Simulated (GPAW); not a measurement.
# Near-edge structure at the C K edge of Fe2C (Pnnm)

What does one-electron theory with a core hole give for the C K edge of Fe2C (Pnnm)?

Program: GPAW 26.7.0. Level of theory: X-ray absorption from dipole matrix elements to empty bands, plane-wave PAW LDA. Results are calculated unless marked as measured.

## 1. The starting structure

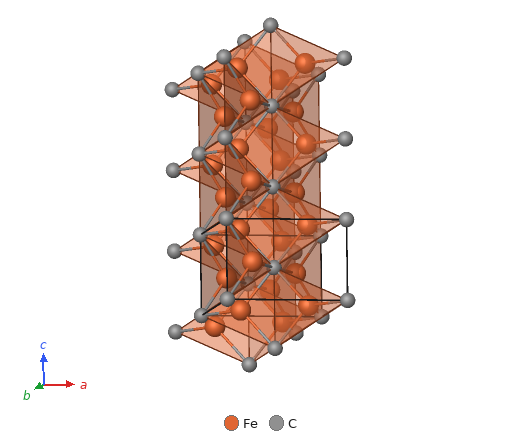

Start, viewed slightly off an axis; iron orange, carbon grey. 1×2×3 cells are drawn. Some periodic images of atoms are drawn too.

Structure file:

```cif
data_structure
_symmetry_space_group_name_H-M 'Pnnm'
_symmetry_Int_Tables_number 58
_cell_length_a 4.2710
_cell_length_b 4.7220
_cell_length_c 2.8350
_cell_angle_alpha 90.000
_cell_angle_beta 90.000
_cell_angle_gamma 90.000
_cell_volume 57.18
loop_
_atom_site_label
_atom_site_type_symbol
_atom_site_symmetry_multiplicity
_atom_site_Wyckoff_symbol
_atom_site_fract_x
_atom_site_fract_y
_atom_site_fract_z
_atom_site_occupancy
Fe1 Fe 4 g 0.75295 0.84125 0.50000 1
C1 C 2 a 0.50000 0.50000 0.50000 1
```

## 2. The field without a hole

The ground state comes first: it tells whether the system has a gap, which decides how the excited electron is treated.

scf.py

```python
import numpy as np
from ase import Atoms
from ase.parallel import parprint, paropen
from gpaw import GPAW, PW, FermiDirac, Mixer, MixerDif, setup_paths
from gpaw.test import gen
setup_paths.insert(0, '.')
gen('C', name='nch1s', xcname='LDA', corehole=(1, 0, 0), write_xml=True)
from gpaw.mpi import world
world.barrier()

atoms = Atoms('Fe4C2',
    cell=[[4.271, 0, 0],
     [0, 4.722, 0],
     [0, 0, 2.835]],
    scaled_positions=[[0.752951, 0.841252, 0.5],
     [0.247049, 0.158748, 0.5],
     [0.747049, 0.341252, 0],
     [0.252951, 0.658748, 0],
     [0.5, 0.5, 0.5],
     [0, 0, 0]],
    magmoms=[4.0, 4.0, 4.0, 4.0, 0.0, 0.0],
    pbc=True)
atoms.calc = calc = GPAW(legacy_gpaw=True, mode=PW(430), xc='LDA', setups={4: 'nch1s'},
    kpts={'size': (6, 5, 9), 'gamma': True}, occupations=FermiDirac(0.05),
    charge=0, mixer=MixerDif(0.05, 8, 50), maxiter=150,
    convergence={'density': 0.0001}, txt='scf.txt')
energy = atoms.get_potential_energy() + calc.get_reference_energy()
ef = calc.get_fermi_level()
out = dict(energy=energy, fermi=ef, forces=atoms.get_forces().tolist(), magmoms=atoms.get_magnetic_moments().tolist())
parprint(f'all-electron energy {energy:.4f} eV, Fermi level {ef:.4f} eV')
ev = np.array([[calc.get_eigenvalues(k, s) for k in range(len(calc.get_ibz_k_points()))] for s in range(calc.get_number_of_spins())])
out['homo'], out['lumo'], out['counts'] = ev[ev < ef].max(), ev[ev > ef].min(), sorted(set((ev < ef).sum((0, 2)).tolist()))
out['filled'] = (ev[:, 0] < ef).sum(1).tolist()
import json
with paropen('out.json', 'w') as f:
    json.dump(out, f)
```

Run with:

```sh
$ OMP_NUM_THREADS=1 mpirun -n 4 gpaw python scf.py
```

Numbers of over 12 decimals in the logs are rounded to 6 here.

Log:

```text
Input parameters:
  convergence: {density: 0.0001}
  kpts: {gamma: True,
         size: (6, 5, 9)}
  maxiter: 150
  mixer: {backend: pulay,
          beta: 0.05,
          method: difference,
          nmaxold: 8,
          weight: 50}
  mode: {ecut: 430.0,
         name: pw}
  occupations: {fixmagmom: False,
                name: fermi-dirac,
                width: 0.05}
  setups: {4: nch1s}

Initialize ...

[... PAW data sets ...]

Reference energy: -140269.362567  # eV

Spin-polarized calculation.
Initial magnetic moment: 16.000000

[... convergence settings ...]
Symmetries present (total): 4
  [... symmetry matrices ...]

270 k-points: 6 x 5 x 9 Monkhorst-Pack grid + [1/12,0.000000,0.000000]
80 k-points in the irreducible part of the Brillouin zone
       k-points in crystal coordinates                weights
   0:     0.00000000    0.00000000    0.00000000          1/270
   1:     0.00000000    0.00000000    0.11111111          2/270
   2:     0.00000000    0.00000000    0.22222222          2/270
   3:     0.00000000    0.00000000    0.33333333          2/270
   4:     0.00000000    0.00000000    0.44444444          2/270
   5:     0.00000000    0.20000000    0.00000000          2/270
   6:     0.00000000    0.20000000    0.11111111          4/270
   7:     0.00000000    0.20000000    0.22222222          4/270
   8:     0.00000000    0.20000000    0.33333333          4/270
   9:     0.00000000    0.20000000    0.44444444          4/270
          ...
  79:     0.50000000    0.40000000    0.44444444          4/270

Wave functions: Plane wave expansion
  Cutoff energy: 430.000 eV
  Number of coefficients (min, max): 1142, 1178
  Pulay-stress correction: 0.000000 eV/Ang^3 (de/decut=0.000000)
  Using FFTW library
  Wavefunction extrapolation:
    Improved wavefunction reuse through dual PAW basis

Occupation numbers: Fermi-Dirac:
  width: 0.0500  # eV

Eigensolver
   Davidson(niter=2)

Densities:
  Coarse grid: 21*24*14 grid
  Fine grid: 42*48*28 grid
  Total Charge: 0.000000

Density mixing:
  Method: difference
  Backend: pulay
  Linear mixing parameter: 0.05
  old densities: 8
  Width of damping distribution: 1.1
  Damping of long wavelength oscillations: 50

[... Hamiltonian set-up ...]
Number of atoms: 6
Number of atomic orbitals: 44
Number of bands in calculation: 38
Number of valence electrons: 40
Bands to converge: occupied

... initialized

Initializing position-dependent things.

Density initialized from atomic densities
Creating initial wave functions:
  38 bands from LCAO basis set

Positions:
   0 Fe     3.215854    3.972392    1.417500    ( 0.0000,  0.0000,  4.0000)
   1 Fe     1.055146    0.749608    1.417500    ( 0.0000,  0.0000,  4.0000)
   2 Fe     3.190646    1.611392    0.000000    ( 0.0000,  0.0000,  4.0000)
   3 Fe     1.080354    3.110608    0.000000    ( 0.0000,  0.0000,  4.0000)
   4 C      2.135500    2.361000    1.417500    ( 0.0000,  0.0000,  0.0000)
   5 C      0.000000    0.000000    0.000000    ( 0.0000,  0.0000,  0.0000)

Unit cell:
           periodic     x           y           z      points  spacing
  1. axis:    yes    4.271000    0.000000    0.000000    21     0.2034
  2. axis:    yes    0.000000    4.722000    0.000000    24     0.1968
  3. axis:    yes    0.000000    0.000000    2.835000    14     0.2025

  Lengths:   4.271000   4.722000   2.835000
  Angles:   90.000000  90.000000  90.000000

Effective grid spacing dv^(1/3) = 0.2009

iter:   1   -59.600948                   +16.0210
iter:   2   -60.911557   -0.54  -1.12    +11.3691
iter:   3   -60.549425   -1.55  -1.21    +6.8053
iter:   4   -60.573695   -2.25  -1.46    +6.7358
iter:   5   -60.714722   -1.90  -1.46    +6.5265
iter:   6   -60.746451   -1.15  -1.47    +6.5147
iter:   7   -60.757045   -1.94  -1.79    +6.3912
iter:   8   -60.783660   -2.11  -1.79    +6.2372
iter:   9   -60.606115   -1.78  -1.76    +6.2116
iter:  10   -60.615229   -2.98  -2.59    +6.2235
iter:  11   -60.619042c  -3.52  -2.34    +6.2358
iter:  12   -60.609126c  -2.38  -2.28    +6.2226
iter:  13   -60.609843c  -2.80  -3.03    +6.2185
iter:  14   -60.610562c  -2.98  -2.97    +6.1964
iter:  15   -60.611179c  -3.11  -2.95    +6.1752
iter:  16   -60.610060c  -3.68  -2.88    +6.1579
iter:  17   -60.609208c  -4.17  -3.12    +6.1587
[...]
iter:  25   -60.609092c  -5.56  -3.80    +6.1501
iter:  26   -60.609085c  -4.91  -3.91    +6.1499
iter:  27   -60.609080c  -5.80  -3.99    +6.1499
iter:  28   -60.609083c  -6.23  -4.22c   +6.1498
iter:  29   -60.609079c  -6.44  -4.27c   +6.1498
iter:  30   -60.609079c  -6.14  -4.62c   +6.1499
iter:  31   -60.609079c  -6.92  -4.60c   +6.1499
iter:  32   -60.609079c  -6.95  -5.22c   +6.1499
iter:  33   -60.609079c  -7.39  -5.21c   +6.1499
iter:  34   -60.609079c  -7.66c -5.51c   +6.1499

Converged after 34 iterations.

Dipole moment: (-0.000000, 0.000000, -0.000000) |e|*Ang

Total magnetic moment: (0.000000, 0.000000, 6.149925)
Local magnetic moments:
   0 Fe ( 0.000000,  0.000000,  1.586689)
   1 Fe ( 0.000000,  0.000000,  1.586689)
   2 Fe ( 0.000000,  0.000000,  1.586634)
   3 Fe ( 0.000000,  0.000000,  1.586634)
   4 C  ( 0.000000,  0.000000, -0.060178)
   5 C  ( 0.000000,  0.000000, -0.060181)

Energy contributions relative to reference atoms: (reference = -140269.362567)

Kinetic:        +32.289173
Potential:      -29.705497
External:        +0.000000
XC:             -63.876455
Entropy (-ST):   -0.042541
Local:           +0.704970
SIC:             +0.000000
--------------------------
Free energy:    -60.630349
Extrapolated:   -60.609079

Spin contamination: 0.302425 electrons
Showing only first 2 kpts
                      Up                     Down
 Kpt  Band  Eigenvalues  Occupancy  Eigenvalues  Occupancy
  0    18      8.95290    1.00000     10.34874    0.38360
  0    19      9.47725    1.00000     11.04946    0.00000
  0    20      9.51868    1.00000     11.14720    0.00000
  0    21      9.59177    1.00000     11.22605    0.00000

  1    18      9.06754    1.00000     10.51546    0.02169
  1    19      9.40579    1.00000     10.93857    0.00000
  1    20      9.44332    1.00000     11.08886    0.00000
  1    21      9.61223    1.00000     11.25879    0.00000

Fermi level: 10.32502

No gap
No difference between direct/indirect transitions

Forces in eV/Ang:
  0 Fe    0.10889    0.09823    0.00000
  1 Fe   -0.10889   -0.09823    0.00000
  2 Fe   -0.10868    0.09817    0.00000
  3 Fe    0.10868   -0.09817    0.00000
  4 C     0.00000    0.00000    0.00000
  5 C     0.00000    0.00000    0.00000
Scalar-relativistic atomic LDA calculation for C (Carbon, Z=6)
Core hole in 1s state (1s occupation: 2.0)
300 radial gridpoints.
|------------------------------------------------|
|------------------------------------------------|
[... the atom generator's iteration count ...]

Energy contributions:
-------------------------
Kinetic:      +37.233774
XC:            -4.729621
Potential:    -69.944456
-------------------------
Total:        -37.440303

state      eigenvalue         ekin         rmax
-----------------------------------------------
1s^2.0 :    -9.951671    15.733548        0.175
2s^2.0 :    -0.501207     1.649369        1.216
2p^2.0 :    -0.198967     1.233970        1.191
-----------------------------------------------
(units: Bohr and Hartree)

Generating PAW setup
Kinetic energy of the core from tauc = 31.481335
Cutoffs:
rc(s)=1.200
rc(p)=1.200
rc(d)=1.200
rc(vbar)=1.080
rc(comp)=1.200
rc(nct)=1.200

Kinetic energy of the core states: 31.467096
Charge: 0.0
Core electrons: 2.0
Valence electrons: 4.0
Pseudo-core charge: 0.032813
Shape function alpha=6.944
Pseudo-electron charge 4.032078
state    eigenvalue         norm
--------------------------------
2s(2) :    -0.501207     1.045313
*s    :     0.498793
2p(2) :    -0.198967     0.954320
*p    :     0.801033
*d    :     0.000000
--------------------------------

Diagonalizing with gridspacing h=0.050

state   all-electron     PAW
-------------------------------
2s:      -0.501207    -0.501829
2p:      -0.198967    -0.199729
*d:                    0.045938
*f:                    0.074849
-------------------------------
all-electron energy -140329.9716 eV, Fermi level 10.3250 eV
```

Elapsed: 2.4 min, on 4 MPI ranks of Arm Neoverse N1, shared host; peak memory 0.26 GiB; 9.5 min of CPU time.

The mesh shows no gap, so the system is treated as a metal and the core electron is put at the Fermi level (neutral cell).

Site moments (μB): 1.59, 1.59, 1.59, 1.59, -0.06, -0.06.

## 3. Spectrum without a core hole, C atom 5

This cheap baseline ignores the attraction of the hole: it shows the absorber's empty states as they are in the ground state. The data set with a hole of occupation 0 only carries the core orbital.

The absorber has 4 Fe at 1.92 Å and 2 Fe at 1.94 Å (octahedral, site symmetry 2/m).

xas.py

```python
import numpy as np
from ase import Atoms
from ase.parallel import parprint, paropen
from gpaw import GPAW, PW, FermiDirac, Mixer, MixerDif, setup_paths
from gpaw.test import gen
setup_paths.insert(0, '.')
gen('C', name='nch1s', xcname='LDA', corehole=(1, 0, 0), write_xml=True)
from gpaw.mpi import world
world.barrier()

atoms = Atoms('Fe4C2',
    cell=[[4.271, 0, 0],
     [0, 4.722, 0],
     [0, 0, 2.835]],
    scaled_positions=[[0.752951, 0.841252, 0.5],
     [0.247049, 0.158748, 0.5],
     [0.747049, 0.341252, 0],
     [0.252951, 0.658748, 0],
     [0.5, 0.5, 0.5],
     [0, 0, 0]],
    magmoms=[4.0, 4.0, 4.0, 4.0, 0.0, 0.0],
    pbc=True)
atoms.calc = calc = GPAW(legacy_gpaw=True, mode=PW(430), xc='LDA', setups={4: 'nch1s'},
    kpts={'size': (8, 7, 12), 'gamma': True}, occupations=FermiDirac(0.1),
    charge=0, mixer=MixerDif(0.05, 8, 50), maxiter=150,
    convergence={'density': 0.0001}, txt='scf.txt')
energy = atoms.get_potential_energy() + calc.get_reference_energy()
ef = calc.get_fermi_level()
out = dict(energy=energy, fermi=ef, forces=atoms.get_forces().tolist(), magmoms=atoms.get_magnetic_moments().tolist())
parprint(f'all-electron energy {energy:.4f} eV, Fermi level {ef:.4f} eV')
ev = np.array([[calc.get_eigenvalues(k, s) for k in range(len(calc.get_ibz_k_points()))] for s in range(calc.get_number_of_spins())])
out['homo'], out['lumo'], out['counts'] = ev[ev < ef].max(), ev[ev > ef].min(), sorted(set((ev < ef).sum((0, 2)).tolist()))
out['filled'] = (ev[:, 0] < ef).sum(1).tolist()

from ase.units import Ha
from gpaw.xas import dipole_matrix_elements
nb = int(calc.get_number_of_electrons() / 2) + 57
top = nb
nscf = calc.fixed_density(kpts={'size': (5, 4, 7), 'gamma': True},
    convergence={'eigenstates': 1.0}, txt='nscf.txt')
nscf.diagonalize_full_hamiltonian(nbands=nb)
cell = atoms.cell.array
ops = [cell.T @ U.T @ np.linalg.inv(cell.T) for U in nscf.wfs.kd.symmetry.op_scc]
E = np.arange(-25, 34, 0.1)
fwhm = np.interp(E, [4, 25], [0.9, 3.5])
Y, X, zero, highest = 0, 0, 1e9, 1e9
for spin in range(nscf.get_number_of_spins()):
    wfs = nscf.wfs
    A = dipole_matrix_elements(wfs.setups[4])
    eps = np.zeros((wfs.kd.nibzkpts, nb))
    d = np.zeros((3, A.shape[1], wfs.kd.nibzkpts, nb), complex)
    for kpt in wfs.kpt_u:
        if kpt.s == spin and 4 in kpt.P_ani:
            eps[kpt.k] = kpt.eps_n * Ha
            d[:, :, kpt.k] = (kpt.weight * wfs.nspins / 2) ** 0.5 * np.inner(A, kpt.P_ani[4])
    world.sum(eps)
    world.sum(d)
    T = np.einsum('amkn,bmkn->abkn', d, d.conj()).real
    T = sum(np.einsum('ai,ijkn,bj->abkn', R, T, R) for R in ops) / len(ops)
    empty = eps > ef
    zero, highest = min(zero, eps[empty].min()), min(highest, eps[:, top - 1].min())
    lines = [(eps, T, empty)] if spin == 0 else lines + [(eps, T, empty)]
for eps, T, empty in lines:
    f = np.einsum('aakn->akn', T).reshape(3, -1)
    x = eps.ravel() - zero
    w = np.interp(x, E, fwhm) / 2.35482
    g = np.exp(-0.5 * ((E[:, None] - x) / w) ** 2) / (w * (2 * np.pi) ** 0.5)
    Y = Y + (f * empty.ravel()) @ g.T
    X = X + (f * ~empty.ravel()) @ g.T
out.update(E=E.round(2).tolist(), xas=Y.tolist(), xes=X.tolist(), zero=zero, valid=highest - zero, nk=len(eps), nb=nb)
for i in range(0, len(E), 10):
    parprint(f'{E[i]:7.2f}', *(f'{v:10.3e}' for v in Y[:, i]))
import json
with paropen('out.json', 'w') as f:
    json.dump(out, f)
```

Run with:

```sh
$ OMP_NUM_THREADS=1 mpirun -n 4 gpaw python xas.py
```

Log:

```text
Input parameters:
  convergence: {density: 0.0001}
  kpts: {gamma: True,
         size: (8, 7, 12)}
  maxiter: 150
  mixer: {backend: pulay,
          beta: 0.05,
          method: difference,
          nmaxold: 8,
          weight: 50}
  mode: {ecut: 430.0,
         name: pw}
  occupations: {fixmagmom: False,
                name: fermi-dirac,
                width: 0.1}
  setups: {4: nch1s}

Initialize ...

[...]
2s:      -0.501207    -0.501829
2p:      -0.198967    -0.199729
*d:                    0.045938
*f:                    0.074849
-------------------------------
all-electron energy -140329.9701 eV, Fermi level 10.3130 eV
 -25.00 2.575e-251 1.359e-251 1.736e-251
 -24.00 1.420e-241 7.467e-242 9.500e-242
 -23.00 4.993e-232 2.615e-232 3.309e-232
 -22.00 1.120e-222 5.835e-223 7.342e-223
[...]
32.00  4.091e-04  2.835e-04  3.453e-04
  33.00  3.576e-04  2.433e-04  3.511e-04
[key lines of the parts left out:]
Converged after 36 iterations.
Dipole moment: (-0.000000, -0.000000, -0.000000) |e|*Ang
Free energy:    -60.696248
Fermi level: 10.31298
```

Run time: 8.6 min. Hardware: 4 MPI ranks; peak memory 0.51 GiB; 35 min of CPU time.

The C K spectrum, C atom 5, no core hole (energy from the lowest empty level; intensity scaled to a mean of 1 over the first 20 eV; polarised curves are means over the symmetry-equivalent atoms):

| E (eV) | isotropic | ε ∥ x | ε ∥ y | ε ∥ z |
| --- | --- | --- | --- | --- |
| -2.0 | 0.00 | 0.00 | 0.00 | 0.00 |
| -0.5 | 0.05 | 0.04 | 0.05 | 0.05 |
| 1.0 | 0.59 | 0.63 | 0.68 | 0.47 |
| 2.5 | 2.27 | 2.60 | 2.38 | 1.83 |
| 4.0 | 1.39 | 0.69 | 0.95 | 2.53 |
| 5.5 | 0.88 | 1.09 | 0.82 | 0.74 |
| 7.0 | 0.84 | 1.17 | 1.19 | 0.16 |
| 8.5 | 0.66 | 0.69 | 0.86 | 0.42 |
| 10.0 | 1.21 | 0.78 | 1.73 | 1.13 |
| 11.5 | 1.03 | 1.16 | 0.88 | 1.04 |
| 13.0 | 0.79 | 1.08 | 0.50 | 0.78 |
| 14.5 | 0.63 | 0.66 | 0.42 | 0.81 |
| 16.0 | 0.76 | 0.76 | 0.59 | 0.93 |
| 17.5 | 0.92 | 0.84 | 0.81 | 1.11 |
| 19.0 | 1.01 | 0.87 | 0.84 | 1.33 |
| 20.5 | 0.84 | 0.58 | 0.96 | 0.98 |
| 22.0 | 0.77 | 0.46 | 1.07 | 0.79 |
| 23.5 | 0.64 | 0.62 | 0.78 | 0.54 |
| 25.0 | 0.54 | 0.73 | 0.53 | 0.34 |
| 26.5 | 0.54 | 0.72 | 0.55 | 0.35 |
| 28.0 | 0.56 | 0.67 | 0.63 | 0.39 |
| 29.5 | 0.61 | 0.73 | 0.64 | 0.45 |
| 31.0 | 0.61 | 0.76 | 0.55 | 0.53 |

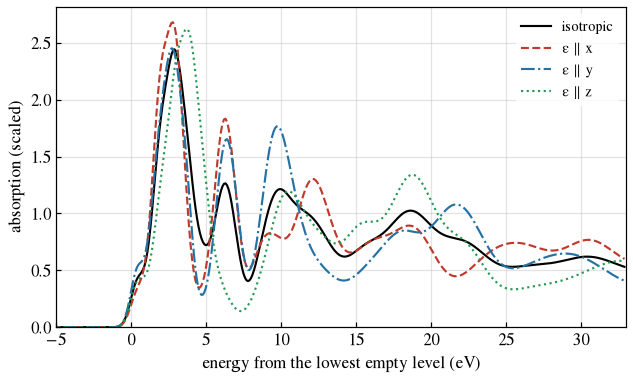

The C K edge, C atom 5, no core hole: main maxima at 2.9, 6.3 and 9.9 eV.

Main maxima below 24 eV (height): 2.9 eV (2.44), 6.3 eV (1.26), 9.9 eV (1.21) and 18.6 eV (1.02). A K edge sees empty p states; the first features are C p mixed into the empty d states of the Fe neighbours, and the broad ones above probably into the cations' higher empty bands.

The same matrix elements for filled bands give the C K emission of C atom 5 (ground-state approximation; energy from the lowest empty level, largest value 1):

| E (eV) | emission |
| --- | --- |
| -24.0 | 0.00 |
| -22.5 | 0.00 |
| -21.0 | 0.00 |
| -19.5 | 0.00 |
| -18.0 | 0.00 |
| -16.5 | 0.00 |
| -15.0 | 0.00 |
| -13.5 | 0.00 |
| -12.0 | 0.01 |
| -10.5 | 0.00 |
| -9.0 | 0.00 |
| -7.5 | 0.13 |
| -6.0 | 0.54 |
| -4.5 | 0.83 |
| -3.0 | 0.09 |
| -1.5 | 0.10 |
| 0.0 | 0.04 |
| 1.5 | 0.00 |
| 3.0 | 0.00 |

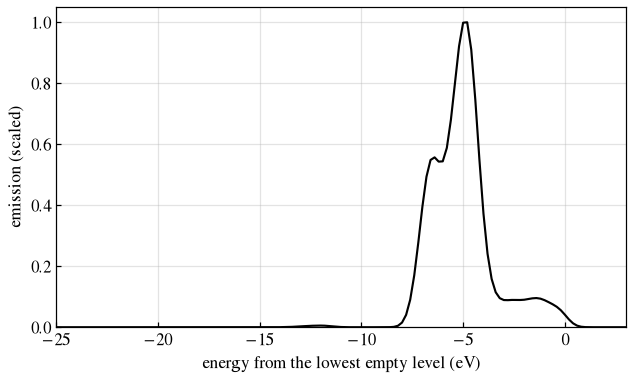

X-ray emission from the filled bands.

Emission maxima: -4.8 eV (1.00).

## 4. Supercell without a hole, the energy reference

The photon energy needs a difference of total energies, so the cell and mesh of the coming hole run are first run without a hole.

scf.py: that of step 2 with these lines changed.

```diff
@@ -10,16 +10,34 @@
 
-atoms = Atoms('Fe4C2',
-    cell=[[4.271, 0, 0],
-     [0, 4.722, 0],
-     [0, 0, 2.835]],
-    scaled_positions=[[0.752951, 0.841252, 0.5],
-     [0.247049, 0.158748, 0.5],
-     [0.747049, 0.341252, 0],
-     [0.252951, 0.658748, 0],
-     [0.5, 0.5, 0.5],
-     [0, 0, 0]],
-    magmoms=[4.0, 4.0, 4.0, 4.0, 0.0, 0.0],
+atoms = Atoms('Fe16C8',
+    cell=[[-4.271, 4.722, 0],
+     [-4.271, -4.722, 0],
+     [4.271, 0, 5.67]],
+    scaled_positions=[[0.1691505, 0.3278985, 0.25],
+     [0.6691505, 0.8278985, 0.25],
+     [0.4191505, 0.5778985, 0.75],
+     [0.9191505, 0.0778985, 0.75],
+     [0.0808495, 0.9221015, 0.25],
+     [0.5808495, 0.4221015, 0.25],
+     [0.3308495, 0.1721015, 0.75],
+     [0.8308495, 0.6721015, 0.75],
+     [0.7971015, 0.4558495, 0],
+     [0.2971015, 0.9558495, 0],
+     [0.0471015, 0.7058495, 0.5],
+     [0.5471015, 0.2058495, 0.5],
+     [0.2028985, 0.5441505, 0],
+     [0.7028985, 0.0441505, 0],
+     [0.4528985, 0.7941505, 0.5],
+     [0.9528985, 0.2941505, 0.5],
+     [0.125, 0.625, 0.25],
+     [0.625, 0.125, 0.25],
+     [0.375, 0.875, 0.75],
+     [0.875, 0.375, 0.75],
+     [0, 0, 0],
+     [0.5, 0.5, 0],
+     [0.25, 0.25, 0.5],
+     [0.75, 0.75, 0.5]],
+    magmoms=[4.0, 4.0, 4.0, 4.0, 4.0, 4.0, 4.0, 4.0, 4.0, 4.0, 4.0, 4.0, 4.0, 4.0, 4.0, 4.0, 0.0, 0.0, 0.0, 0.0, 0.0, 0.0, 0.0, 0.0],
     pbc=True)
-atoms.calc = calc = GPAW(legacy_gpaw=True, mode=PW(430), xc='LDA', setups={4: 'nch1s'},
-    kpts={'size': (6, 5, 9), 'gamma': True}, occupations=FermiDirac(0.05),
+atoms.calc = calc = GPAW(legacy_gpaw=True, mode=PW(430), xc='LDA', setups={16: 'nch1s'},
+    kpts={'size': (3, 3, 3), 'gamma': True}, occupations=FermiDirac(0.1),
     charge=0, mixer=MixerDif(0.05, 8, 50), maxiter=150,
```

Run with:

```sh
$ OMP_NUM_THREADS=1 mpirun -n 4 gpaw python scf.py
```

Log:

```text
Input parameters:
  convergence: {density: 0.0001}
  kpts: {gamma: True,
         size: (3, 3, 3)}
  maxiter: 150
  mixer: {backend: pulay,
          beta: 0.05,
          method: difference,
          nmaxold: 8,
          weight: 50}
  mode: {ecut: 430.0,
         name: pw}
  occupations: {fixmagmom: False,
                name: fermi-dirac,
                width: 0.1}
  setups: {16: nch1s}

Initialize ...

[...]
warnings.warn('Using symmetrized grid: ({},{},{}).\n'.format(*N_c))
<dir> UserWarning: Using symmetrized grid: (35,35,35).

  warnings.warn('Using symmetrized grid: ({},{},{}).\n'.format(*N_c))
<dir> UserWarning: Initial realspace grid (32,32,35) inconsistent with symmetries.
  warnings.warn(
<dir> UserWarning: Using symmetrized grid: (35,35,35).

  warnings.warn('Using symmetrized grid: ({},{},{}).\n'.format(*N_c))
all-electron energy -561319.7835 eV, Fermi level 10.3145 eV
[key lines of the parts left out:]
Converged after 31 iterations.
Dipole moment: (-0.000000, 0.000000, -0.000000) |e|*Ang
Free energy:   -242.723350
Fermi level: 10.31454
```

Run time: 10 min. Hardware: 4 MPI ranks; peak memory 0.51 GiB.

Reference energy: -561319.784 eV with the cores included.

(Part 1 of 3 ends here.)

[Banner, clock and machine lines of the logs are left out without a mark of their own.]

[Logs are printed without paths, hosts, clocks, repeated set-up lines and the standing remarks that a program may print on its own settings, such as how far it seeks lower states.]

[Hosts, paths, dates, database ids (printed as entryN), source tags and the programs' standing remarks are cut or masked in the printed files.]

[Lists of maxima count a maximum above −3 eV only where it reaches 4 % of the highest in the window and stands out from its surroundings by 2 % of it (1.5 % where it reaches 55 %); shoulders and weaker maxima are passed over, and of the rest the first, up to two pre-edge ones and the few strongest are named.]
